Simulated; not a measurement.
## Electronic structure of CH6O2Si···NH3 in real space

Input file:

```
crystal:
  periodic: [false, false, false]
  atoms:
    - { symbol: Si, position_ang: [-0.177667, 0.519401, 0.889074] }
    - { symbol: "N", position_ang: [1.667573, -1.814675, -0.083057] }
    - { symbol: O, position_ang: [-0.392303, 0.206315, -0.71955] }
    - { symbol: C, position_ang: [-1.137365, 1.078717, -1.56434] }
    - { symbol: H, position_ang: [1.216819, 0.921854, 1.23981] }
    - { symbol: H, position_ang: [-1.11844, 1.627969, 1.217602] }
    - { symbol: H, position_ang: [0.879526, -2.009046, 0.532827] }
    - { symbol: O, position_ang: [-0.609987, -0.867079, 1.813644] }
    - { symbol: H, position_ang: [1.294797, -1.249226, -0.843048] }
    - { symbol: H, position_ang: [2.338938, -1.240985, 0.424395] }
    - { symbol: H, position_ang: [-1.889748, 1.651767, -1.002313] }
    - { symbol: H, position_ang: [-0.460143, 1.78348, -2.079522] }
    - { symbol: H, position_ang: [-1.655468, 0.472059, -2.320132] }
    - { symbol: H, position_ang: [0.043567, -1.08055, 2.49471] }
basis:
  gaussian: { orbitals: "6-31G*" }
hamiltonian:
  xc: pbe0
  dispersion: d4
relax:
  f_tol: 0.03
  max_steps: 50
output:
  orbitals: {}
```

Command:

```sh
dft run input.yaml --threads 2 --pin off --max-ram 3072MiB --backend cpu --events-out ev --progress --plain --runs-dir out
```

The fields are those of the relaxed geometry.

Level of theory: RKS PBE0-D4/6-31G* in the program.

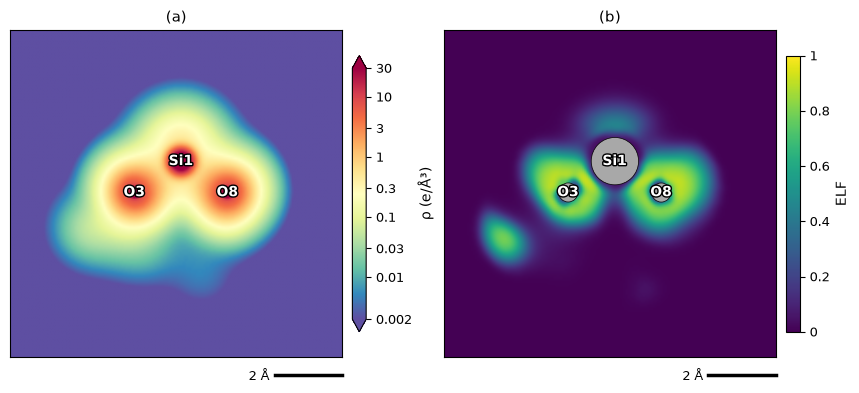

Figure 1. (a) total electron density; (b) electron localisation function on the plane of atoms O3, Si1 and O8. Grey discs cover the atomic cores in the ELF map.

**Read the bonding off the picture.**

- The section cuts through Si and O sites.
- Si–O (1.65 Å): the density is about 1.1 e/Å³ at the midpoint; the ELF peaks at about 0.90 between the atoms (a polar covalent bond).
- The ELF also peaks beside O3 and O8, away from the bonds: lone-pair regions.

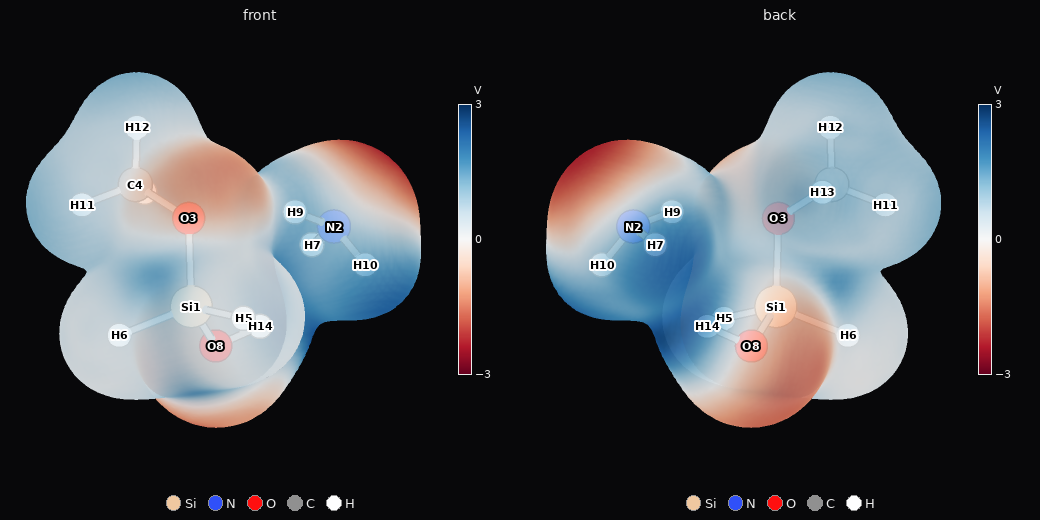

Figure 2. The electrostatic potential painted on the density surface at 0.004 e/bohr³, seen from the front and from behind; the colour scale runs from red (negative) to blue (positive).

**Where is the surface potential most negative and most positive?**

The most negative region (about −2.2 V) lies over N2, the most positive (about +2.5 V) over H14. N2 is a likely acceptor of a hydrogen bond.

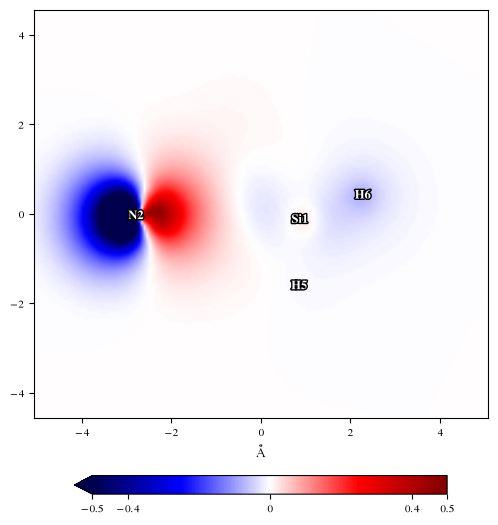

Figure 3. The HOMO on the plane of atoms H5, Si1 and H6 (values in Å⁻³ᐟ²; the overall sign is arbitrary).

**What is the character of this orbital?**

By Hirshfeld shares it lies mainly on N2 (about 80 %); largely a lone pair of N2. Its energy is −7.49 eV.

Time and hardware: the PBE0-D4/6-31G* relaxation behind this (14 atoms in its input) took 2.2 min on 2 threads of Arm Neoverse N1, with a peak memory of 0.21 GiB. The host was shared with other jobs. The program was a development build.
